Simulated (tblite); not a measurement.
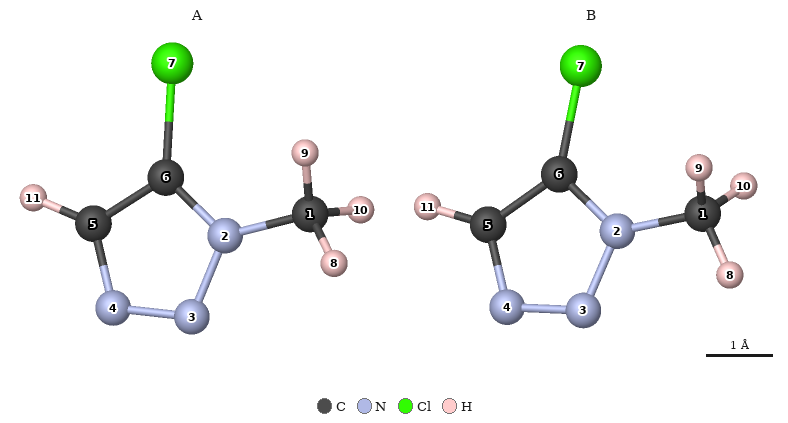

Two geometries of C3H4ClN3, drawn at one scale. One is the start of a relaxation, the other its converged end. The picture is a ball-and-stick view, seen from a free direction.

Theory: GFN2-xTB geometry optimisation, gas phase in tblite 0.8.0. 

Which of the two is the end point?

Structure B is the relaxed one. After 57 geometry steps the energy has fallen by 25.2 kJ/mol. The atom that moves furthest after the best rigid fit is H10 (0.41 Å). By element the largest moves are H 0.41 Å, Cl 0.29 Å, N 0.19 Å, C 0.10 Å. Some distances before and after: C6–Cl7 1.757 → 1.702 Å, N2–N3 1.357 → 1.326 Å, N3–N4 1.308 → 1.278 Å, C1–H10 1.116 → 1.091 Å. Bond angles that change, for instance: C5–C6–Cl7 123.2° → 133.1°, N2–C6–Cl7 129.3° → 122.2°, H8–C1–H9 104.3° → 109.9°. Groups turn about C1–N2 by about 25°.
